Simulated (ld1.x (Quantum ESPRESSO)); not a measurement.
**Al: pseudopotential generation**

Aluminium (Al, Z = 13), core [He], reference valence 2s2 2p6 3s1 3p0 (an ion of charge +2), valence charge 11. Computed at this level: PAW potential, PBE, non-relativistic, made with ld1.x (Quantum ESPRESSO) 7.5.

**The input**
```
 &input
   title='Al', zed=13., rel=0, dft='PBE', iswitch=3,
   config='[Ne] 3s1 3p0 3d-2',
   nld=3, rlderiv=1.90, eminld=-11.0, emaxld=5.0, deld=0.04
 /
 &inputp
   pseudotype=3, lpaw=.true., tm=.true., lloc=-2, rcloc=0.85,
   nlcc=.true., new_core_ps=.true., rcore=1.00,
   which_augfun='PSQ', rmatch_augfun_nc=.true.,
   file_pseudopw='Al.UPF', file_wfcaegen='ae.wfc', file_wfcncgen='nc.wfc', file_beta='beta', file_chi='chi', file_wfcusgen='us.wfc'
 /
5
2S  1  0   2.00   0.00  1.15  1.25  0.0
3S  2  0   1.00   0.00  1.15  1.25  0.0
2P  2  1   6.00   0.00  1.00  1.74  0.0
3P  3  1   0.00   0.00  1.00  1.74  0.0
3D  3  2  -2.00  -0.05  0.80  1.00  0.0
 &test
   configts(1)='2s2 2p6 3s1 3p0'
 /
```

**Input of the test run**
```
 &input
   title='Al', zed=13., rel=0, dft='PBE', iswitch=2,
   config='[Ne] 3s1 3p0 3d-2'
 /
 &test
   file_pseudo='Al.UPF', nconf=8,
   configts(1)='2s2 2p6 3s1 3p0',
   configts(2)='2s2 2p6 3s2 3p1',
   configts(3)='2s2 2p6 3s2 3p0',
   configts(4)='2s2 2p6 3s0 3p0',
   configts(5)='2s2 2p6 3s2 3p1.3',
   configts(6)='2s2 2p6 3s2 3p0.5',
   configts(7)='2s2 2p6 3s0 3p3',
   configts(8)='2s1 2p6 3s2 3p1'
 /
```

Hardware: 1 CPU thread, shared host.

Command:
```bash
ld1.x < Al.in > Al.out
```

**Output**
```
     Program LD1 v.7.5

     !!!!!!!!!!!!!!!!!!! WARNING !!!!!!!!!!!!!!!!!!!!!!!
     Message from routine ld1_readin:
     US requires at least two energies per channel 3D
     !!!!!!!!!!!!!!!!!!!!!!!!!!!!!!!!!!!!!!!!!!!!!!!!!!!
     --------------------------- All-electron run ----------------------------

     Al

     atomic number is 13.00
     dft =PBE   lsd =0 sic =0 latt =0  beta=0.20 tr2=1.0E-14
     Exchange-correlation= PBE
                           (   1   4   3   4   0   0   0)
     mesh =1135 r(mesh) = 100.48924 a.u. xmin = -7.00 dx = 0.01250
     1 Ry =  13.60569312 eV

     n l     nl                  e(Ry)          e(Ha)          e(eV)
     1 0     1S 1( 2.00)      -112.3655       -56.1827     -1528.8098
     2 0     2S 1( 2.00)        -9.4298        -4.7149      -128.2984
     2 1     2P 1( 6.00)        -6.6356        -3.3178       -90.2822
     3 0     3S 1( 1.00)        -1.7423        -0.8711       -23.7049
     3 1     3P 1( 0.00)        -1.2647        -0.6324       -17.2074

     final scf error:  6.9E-16 reached in  17 iterations

     Etot =    -482.616477 Ry,    -241.308239 Ha,   -6566.331683 eV

     Ekin =     481.899656 Ry,     240.949828 Ha,    6556.578838 eV
     Encl =   -1136.510414 Ry,    -568.255207 Ha,  -15463.011925 eV
     Eh   =     207.866992 Ry,     103.933496 Ha,    2828.174500 eV
     Exc  =     -35.872711 Ry,     -17.936355 Ha,    -488.073096 eV

     normalization and overlap integrals

     s(1S/1S) =  1.000000  <r> =   0.1205  <r2> =    0.0196  r(max) =   0.0789
     s(2S/2S) =  1.000000  <r> =   0.6266  <r2> =    0.4704  r(max) =   0.4954
     s(2P/2P) =  1.000000  <r> =   0.6013  <r2> =    0.4587  r(max) =   0.4264
     s(3S/3S) =  1.000000  <r> =   2.2082  <r2> =    5.5869  r(max) =   1.9109
     s(3P/3P) =  1.000000  <r> =   2.5606  <r2> =    7.5759  r(max) =   2.1925

     ------------------------ End of All-electron run ------------------------

     --------------------- Generating PAW atomic setup --------------------

      Generating local potential from pseudized AE potential:
      Matching radius rcloc =   0.8500
      Enforcing V''(0)=0 (lloc=-2)

      Local pseudo, rcloc= 0.848 Estimated cut-off energy=    42.23 Ry

      Computing core charge for nlcc:

       r > 1.01 : true rho core
      Core charge pseudized with two Bessel functions
      Integrated core pseudo-charge :   0.00
      Wfc-us  2S rcutus= 1.265  Estimated cut-off energy=    34.16 Ry
      Wfc-us  3S rcutus= 1.265  Estimated cut-off energy=    72.42 Ry
      Wfc-us  2P rcutus= 1.751  Estimated cut-off energy=    28.83 Ry
      Wfc-us  3P rcutus= 1.751  Estimated cut-off energy=    23.34 Ry
      Wfc-us  3D rcutus= 1.010  Estimated cut-off energy=   102.71 Ry

     Required augmentation: PSQ   radius:    1.740000

     Q pseudized with Bessel functions
     Expected ecutrho=     588.3789 due to l1=  2   l2=  2

     Estimated PAW energy = -176.314423 Ryd

     The PAW screened D coefficients
    -3.76572     1.56090     0.00000     0.00000     0.00000
     1.56090     0.27603     0.00000     0.00000     0.00000
     0.00000     0.00000    -6.31239    -0.61484     0.00000
     0.00000     0.00000    -0.61484     0.27919     0.00000
     0.00000     0.00000     0.00000     0.00000    -0.17949

     The PAW descreened D coefficients (US)
     1.96404    -1.20146     0.00000     0.00000     0.00000
    -1.20146    -3.60701     0.00000     0.00000     0.00000
     0.00000     0.00000     5.34745    -0.25167     0.00000
     0.00000     0.00000    -0.25167     0.61900     0.00000
     0.00000     0.00000     0.00000     0.00000    -0.14290

     ------------------- End of pseudopotential generation -------------------

     --------------------------- All-electron run ----------------------------

     Al

     atomic number is 13.00
     dft = SLA  PW   PBX  PBC   lsd =0 sic =0 latt =0  beta=0.20 tr2=1.0E-14
     Exchange-correlation=  SLA  PW   PBX  PBC
                           (   1   4   3   4   0   0   0)
     mesh =1135 r(mesh) = 100.48924 a.u. xmin = -7.00 dx = 0.01250
     1 Ry =  13.60569312 eV

     n l     nl                  e(Ry)          e(Ha)          e(eV)
     1 0     1S 1( 2.00)      -112.3655       -56.1827     -1528.8098
     2 0     2S 1( 2.00)        -9.4298        -4.7149      -128.2984
     2 1     2P 1( 6.00)        -6.6356        -3.3178       -90.2822
     3 0     3S 1( 1.00)        -1.7423        -0.8711       -23.7049
     3 1     3P 1( 0.00)        -1.2647        -0.6324       -17.2074

     final scf error:  6.9E-16 reached in  17 iterations

     Etot =    -482.616477 Ry,    -241.308239 Ha,   -6566.331683 eV

     Ekin =     481.899656 Ry,     240.949828 Ha,    6556.578838 eV
     Encl =   -1136.510414 Ry,    -568.255207 Ha,  -15463.011925 eV
     Eh   =     207.866992 Ry,     103.933496 Ha,    2828.174500 eV
     Exc  =     -35.872711 Ry,     -17.936355 Ha,    -488.073096 eV

     normalization and overlap integrals

     s(1S/1S) =  1.000000  <r> =   0.1205  <r2> =    0.0196  r(max) =   0.0789
     s(2S/2S) =  1.000000  <r> =   0.6266  <r2> =    0.4704  r(max) =   0.4954
     s(2P/2P) =  1.000000  <r> =   0.6013  <r2> =    0.4587  r(max) =   0.4264
     s(3S/3S) =  1.000000  <r> =   2.2082  <r2> =    5.5869  r(max) =   1.9109
     s(3P/3P) =  1.000000  <r> =   2.5606  <r2> =    7.5759  r(max) =   2.1925

     ------------------------ End of All-electron run ------------------------

     Computing logarithmic derivative in   1.89899

       Warning: n=3, l=1 expected 1 nodes, found 0
       Setting wfc to zero for this iteration
       (This warning will only be printed once per wavefunction)

       Zero norm: self consistency problem; state:  4 (l=  1, j=0.0)
     Computing logarithmic derivative in   1.89899
     Computing the partial wave expansion
     R is outside the sphere for l=    0 j= 0.00
     R is outside the sphere for l=    0 j= 0.00
     R is outside the sphere for l=    1 j= 0.00
     R is outside the sphere for l=    1 j= 0.00
     R is outside the sphere for l=    2 j= 0.00

     ---------------------- Testing the pseudopotential ----------------------

     Al

     atomic number is 13.00   valence charge is 11.00
     dft = SLA  PW   PBX  PBC   lsd =0 sic =0 latt =0  beta=0.20 tr2=1.0E-14
     mesh =1135 r(mesh) = 100.48924 xmin = -7.00 dx = 0.01250

     n l     nl             e AE (Ry)        e PS (Ry)    De AE-PS (Ry)
     1 0     2S   1( 2.00)       -9.42976       -9.42976        0.00000
     2 1     2P   1( 6.00)       -6.63562       -6.63562        0.00000
     2 0     3S   1( 1.00)       -1.74228       -1.74228       -0.00000
     3 1     3P   1( 0.00)       -1.26472       -1.26472        0.00000

     eps = 2.7E-15  iter =  1

     Etot =    -482.616477 Ry,    -241.308239 Ha,   -6566.331683 eV
     Etotps =  -176.314423 Ry,     -88.157212 Ha,   -2398.879937 eV

     Ekin =     165.378103 Ry,      82.689051 Ha,    2250.083715 eV
     Encl =    -411.435030 Ry,    -205.717515 Ha,   -5597.858756 eV
     Ehrt =     105.615215 Ry,      52.807607 Ha,    1436.968200 eV
     Ecxc =     -35.872711 Ry,     -17.936355 Ha,    -488.073096 eV
     (Ecc =      -0.000002 Ry,      -0.000001 Ha,      -0.000028 eV)

     ---------------------- End of pseudopotential test ----------------------
```

**Output of the test run (extracts)**
```
     ---------------------- Testing the pseudopotential ----------------------

     Al

     atomic number is 13.00   valence charge is 11.00
     dft =SLA  PW   PBX  PBC   lsd =0 sic =0 latt =0  beta=0.20 tr2=1.0E-14
     mesh =1135 r(mesh) = 100.48924 xmin = -7.00 dx = 0.01250

     n l     nl             e AE (Ry)        e PS (Ry)    De AE-PS (Ry)
     1 0     2S   1( 2.00)       -9.42976       -9.42976        0.00000
     2 1     2P   1( 6.00)       -6.63562       -6.63562        0.00000
     2 0     3S   1( 1.00)       -1.74228       -1.74228       -0.00000
     3 1     3P   1( 0.00)       -1.26472       -1.26472        0.00000

     eps = 3.3E-15  iter =  1

     Etot =    -482.616477 Ry,    -241.308238 Ha,   -6566.331682 eV
     Etotps =  -176.314423 Ry,     -88.157212 Ha,   -2398.879936 eV

     Ekin =     165.378103 Ry,      82.689051 Ha,    2250.083716 eV
     Encl =    -411.435030 Ry,    -205.717515 Ha,   -5597.858756 eV
     Ehrt =     105.615215 Ry,      52.807607 Ha,    1436.968200 eV
     Ecxc =     -35.872711 Ry,     -17.936355 Ha,    -488.073096 eV
     (Ecc =      -0.000002 Ry,      -0.000001 Ha,      -0.000028 eV)

     ---------------------- End of pseudopotential test ----------------------

     ---------------------- Testing the pseudopotential ----------------------

     Al

     atomic number is 13.00   valence charge is 11.00
     dft =SLA  PW   PBX  PBC   lsd =0 sic =0 latt =0  beta=0.20 tr2=1.0E-14
     mesh =1135 r(mesh) = 100.48924 xmin = -7.00 dx = 0.01250

     n l     nl             e AE (Ry)        e PS (Ry)    De AE-PS (Ry)
     1 0     2S   1( 2.00)       -7.91704       -8.53140        0.61436  !
     2 1     2P   1( 6.00)       -5.12161       -5.73653        0.61491  !
     2 0     3S   1( 2.00)       -0.56816       -1.08689        0.51873  !
     3 1     3P   1( 1.00)       -0.19991       -0.19991        0.00000

     eps = 2.9E-15  iter = 22

     Etot =    -484.451227 Ry,    -242.225613 Ha,   -6591.294722 eV
     Etotps =  -177.925035 Ry,     -88.962518 Ha,   -2420.793431 eV
     dEtot_ae =      -1.834750 Ry
     dEtot_ps =      -1.610612 Ry,   Delta E=      -0.224137 Ry

     Ekin =     166.605670 Ry,      83.302835 Ha,    2266.785615 eV
     Encl =    -422.066434 Ry,    -211.033217 Ha,   -5742.506377 eV
     Ehrt =     113.942547 Ry,      56.971274 Ha,    1550.267329 eV
     Ecxc =     -36.406818 Ry,     -18.203409 Ha,    -495.339998 eV
     (Ecc =      -0.000002 Ry,      -0.000001 Ha,      -0.000028 eV)

     ---------------------- End of pseudopotential test ----------------------

     ---------------------- Testing the pseudopotential ----------------------

     Al

     atomic number is 13.00   valence charge is 11.00
     dft =SLA  PW   PBX  PBC   lsd =0 sic =0 latt =0  beta=0.20 tr2=1.0E-14
     mesh =1135 r(mesh) = 100.48924 xmin = -7.00 dx = 0.01250

     n l     nl             e AE (Ry)        e PS (Ry)    De AE-PS (Ry)
     1 0     2S   1( 2.00)       -8.52995       -8.53140        0.00145
     2 1     2P   1( 6.00)       -5.73539       -5.73653        0.00114
     2 0     3S   1( 2.00)       -1.08665       -1.08689        0.00025
     3 1     3P   1( 0.00)       -0.66626       -0.66626        0.00000

     eps = 5.7E-15  iter = 13

     Etot =    -484.027052 Ry,    -242.013526 Ha,   -6585.523529 eV
     Etotps =  -177.725126 Ry,     -88.862563 Ha,   -2418.073525 eV
     dEtot_ae =      -1.410575 Ry
     dEtot_ps =      -1.410703 Ry,   Delta E=       0.000128 Ry

     Ekin =     166.805582 Ry,      83.402791 Ha,    2269.505554 eV
     Encl =    -422.066437 Ry,    -211.033219 Ha,   -5742.506420 eV
     Ehrt =     113.942548 Ry,      56.971274 Ha,    1550.267342 eV
     Ecxc =     -36.406819 Ry,     -18.203409 Ha,    -495.340001 eV
     (Ecc =      -0.000002 Ry,      -0.000001 Ha,      -0.000028 eV)

     ---------------------- End of pseudopotential test ----------------------

     ---------------------- Testing the pseudopotential ----------------------

     Al

     atomic number is 13.00   valence charge is 11.00
     dft =SLA  PW   PBX  PBC   lsd =0 sic =0 latt =0  beta=0.20 tr2=1.0E-14
     mesh =1135 r(mesh) = 100.48924 xmin = -7.00 dx = 0.01250

     n l     nl             e AE (Ry)        e PS (Ry)    De AE-PS (Ry)
     1 0     2S   1( 2.00)      -10.44770      -10.44862        0.00092
     2 1     2P   1( 6.00)       -7.65375       -7.65486        0.00111
     2 0     3S   1( 0.00)       -2.39849       -2.39881        0.00031
     3 1     3P   1( 0.00)       -1.85295       -0.55589       -1.29707  !

     eps = 8.9E-16  iter =  7

     Etot =    -480.529804 Ry,    -240.264902 Ha,   -6537.941048 eV
     Etotps =  -174.227730 Ry,     -87.113865 Ha,   -2370.489024 eV
     dEtot_ae =       2.086673 Ry
     dEtot_ps =       2.086694 Ry,   Delta E=      -0.000020 Ry

     Ekin =     163.235219 Ry,      81.617610 Ha,    2220.928301 eV
     Encl =    -399.096050 Ry,    -199.548025 Ha,   -5429.978378 eV
     Ehrt =      96.984347 Ry,      48.492173 Ha,    1319.539260 eV
     Ecxc =     -35.351246 Ry,     -17.675623 Ha,    -480.978207 eV
     (Ecc =      -0.000002 Ry,      -0.000001 Ha,      -0.000028 eV)

     ---------------------- End of pseudopotential test ----------------------

     ---------------------- Testing the pseudopotential ----------------------

     Al

     atomic number is 13.00   valence charge is 11.00
     dft =SLA  PW   PBX  PBC   lsd =0 sic =0 latt =0  beta=0.20 tr2=1.0E-14
     mesh =1135 r(mesh) = 100.48924 xmin = -7.00 dx = 0.01250

     n l     nl             e AE (Ry)        e PS (Ry)    De AE-PS (Ry)
     1 0     2S   1( 2.00)       -7.77559       -6.53835       -1.23723  !
     2 1     2P   1( 6.00)       -4.98005       -3.74464       -1.23541  !
     2 0     3S   1( 2.00)       -0.43907       -0.10664       -0.33243  !
     3 1     3P   1( 1.30)       -0.08526       -0.08526        0.00000

     eps = 8.6E-15  iter = 27

     Etot =    -484.493613 Ry,    -242.246807 Ha,   -6591.871424 eV
     Etotps =   -51.289910 Ry,     -25.644955 Ha,    -697.834769 eV
     dEtot_ae =      -1.877136 Ry
     dEtot_ps =     125.024514 Ry,   Delta E=    -126.901650 Ry

     Ekin =     -35.868644 Ry,     -17.934322 Ha,    -488.017766 eV
     Encl =       0.000000 Ry,       0.000000 Ha,       0.000000 eV
     Ehrt =       0.000000 Ry,       0.000000 Ha,       0.000000 eV
     Ecxc =     -15.421265 Ry,      -7.710633 Ha,    -209.817003 eV
     (Ecc =      -0.000002 Ry,      -0.000001 Ha,      -0.000028 eV)

     ---------------------- End of pseudopotential test ----------------------
```

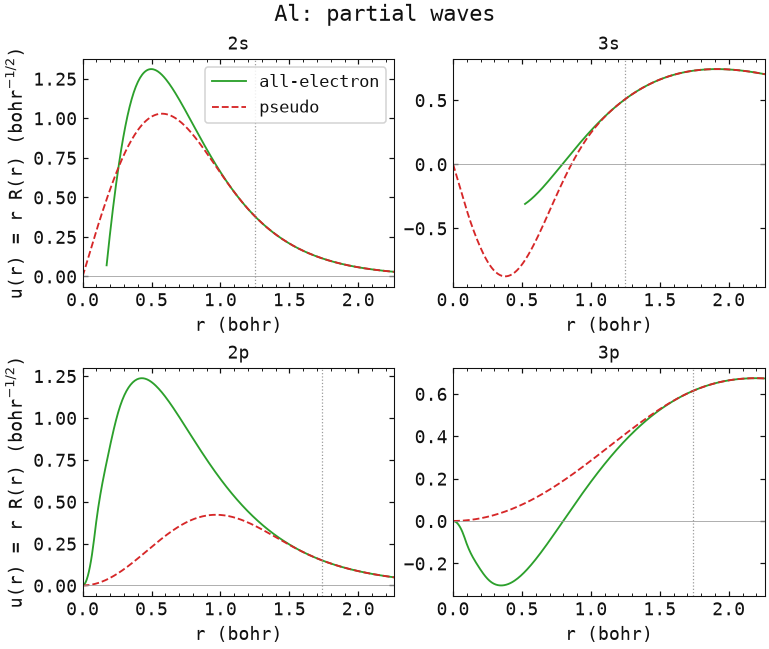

Partial waves u(r) = r R(r), all-electron (solid) and pseudo (dashed). Dotted lines mark the matching radii. The innermost oscillations of some all-electron curves aren't drawn. Pseudo-waves: 2s has no node; 3s has a node at about 0.9 bohr; 2p has no node; 3p has no node. A node in 3s is allowed, since a lower shell of the same l is also in the valence. 3p has no node although a lower shell of the same l is in the valence; a PAW or ultrasoft set allows that, since orthogonality runs through the overlap operator, but ld1.x picks states by counting nodes and can then end on another state.

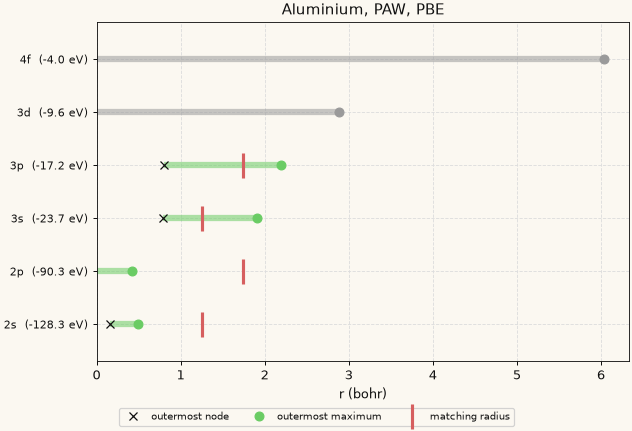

Outer shells of the all-electron reference atom: each bar runs from the outermost node (or the nucleus) to the outermost maximum of u(r); the tick is the radius chosen for the pseudo-wave. Shells without a tick have no pseudo-wave of their own. Levels, nodes and maxima are from ld1.x, non-relativistic.

- Radii against the shells: 2s: 1.25 bohr, outside the maximum; 2p: 1.74 bohr, outside the maximum; 3s: 1.25 bohr, between node and maximum; 3p: 1.74 bohr, between node and maximum.

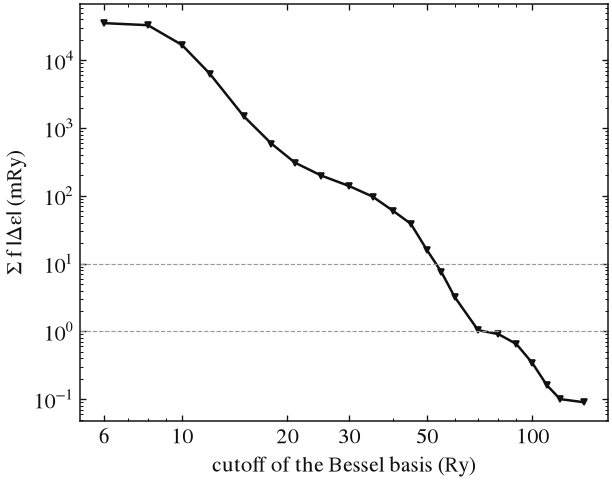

The pseudo-atom Hamiltonian at the reference potential is diagonalised in spherical Bessel functions (20 bohr box) up to the cutoff. Curve: occupation-weighted sum of the valence levels' distances from their values at 400 Ry.

- Cutoffs for 10 and 1 mRy in the occupation-weighted sum of levels: 55 Ry and 80 Ry, on the ladder of cutoffs that was run.
- Error at 55 Ry: about 7.5 mRy.

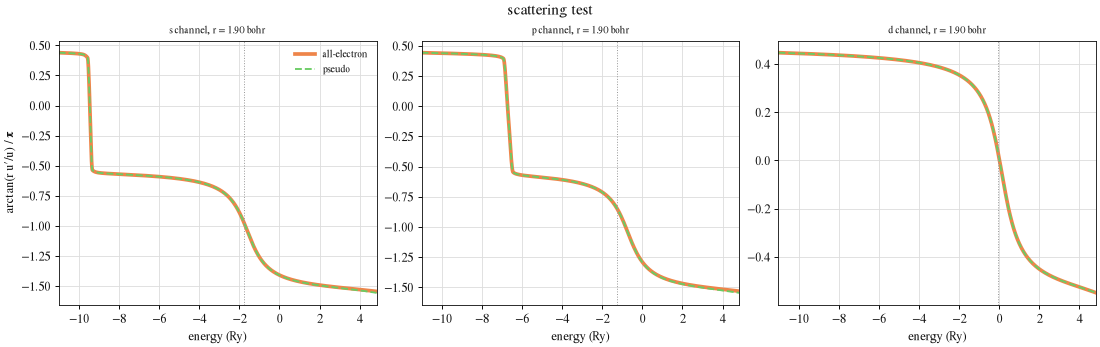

Unwrapped phase arctan(r u′/u) in units of π against energy, all-electron (solid) and pseudo (dashed); the pseudo phase is matched to the all-electron one at the reference energy. Here u = r R(r). A near-vertical step is a level narrower than the spacing of the points behind the curves. The dotted line marks the reference energy of the channel.

- Ghost states: the plot shows none: the two phases stay within 0.05 rad of each other in all channels drawn. The separate test gives: no ghost state below the valence levels in the s, p, d, f channels.
- Range over which the phases agree within 0.05 rad: s: over the whole range drawn; p: over the whole range drawn; d: over the whole range drawn.

**Summary**

- outcome: generated; ld1.x warns of wrong node counts
- cutoffs needed: 55 Ry and 80 Ry (the cutoffs, on a coarse ladder, from which the occupation-weighted sum of valence levels, in a spherical-Bessel basis at the reference potential, stays within 10 and 1 mRy of its value at 400 Ry); ghost states and empty shells don't enter this sum
- ghost test: no ghost state below the valence levels in the s, p, d, f channels (spherical-Bessel basis up to 400 Ry, 20 bohr box)
- configuration tests: test run stopped at test 5 of 7 (negative rho), 2 before it not solved
- lowest eigenvalue of the overlap operator S in a Bessel basis (separate test): 0.13 (s channel)
- density cutoff estimated by the generator: 588 Ry
- largest excitation error among the tests solved: +1.7 meV (all-electron minus pseudo) for 2s2 2p6 3s2 3p0
- range over which the phases arctan(r u′/u) at the test radius agree within 0.05 rad (a looser test near the poles than one of phase shifts): s: over the whole range computed; p: over the whole range computed; d: over the whole range computed
- wall time: 1.6 s

**Remarks**

ld1.x warns that it found 0 nodes in place of 1 for 3p. It picks states by counting nodes, so it can end on another state than the one meant. The reference test prints no difference at all for 3p, which can mean that ld1.x kept the all-electron value without solving for the state; the Bessel test puts 3p at −1.2647 Ry against −1.2647 Ry. In the test 2s2 2p6 3s0 3p0 the empty 3p level comes out at −0.556 Ry against −1.853 Ry, very likely another state; being empty, it doesn't enter the energy.
